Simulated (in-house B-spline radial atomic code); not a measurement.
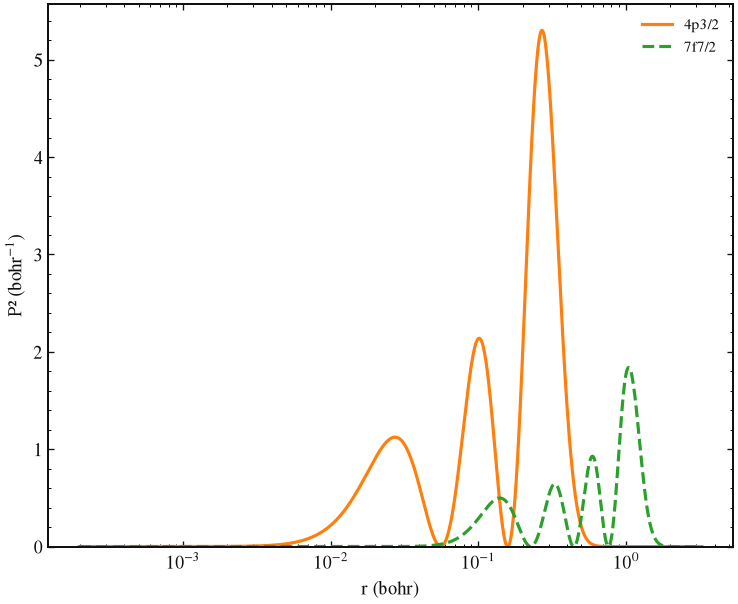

Md⁶⁸⁺ (Z = 101, 33 electrons) in the configuration [Ar] 3d10 4s2 4p2 7f1 (open shells shared over both j by 2j + 1). Computed with an in-house B-spline radial code: Dirac-Hartree-Fock, average of configuration, Fermi nucleus, basis-set limit.

```
Z = 101
electrons = 33.0
configuration = [Ar] 3d10 4s2 4p2 7f1
hamiltonian = dirac
method = hf
spin_polarised = False
nucleus = fermi
rms_radius = 5.892056891708521
mass_number = 258
atomic_mass = 258.098433634
speed_of_light = 137.035999084
```

The plot shows the radial probability densities P² (large components) of 4p3/2 and 7f7/2.

### Describe it and give its main numbers.

4p3/2: outer maximum at 0.271 bohr, ⟨r⟩ = 0.270 bohr, 2 nodes, eigenvalue −5035 eV; 7f7/2: outer maximum at 1.05 bohr, ⟨r⟩ = 0.940 bohr, 3 nodes, eigenvalue −1369 eV.

The calculation behind this took 1.1 s of wall time on one thread (processor not recorded).
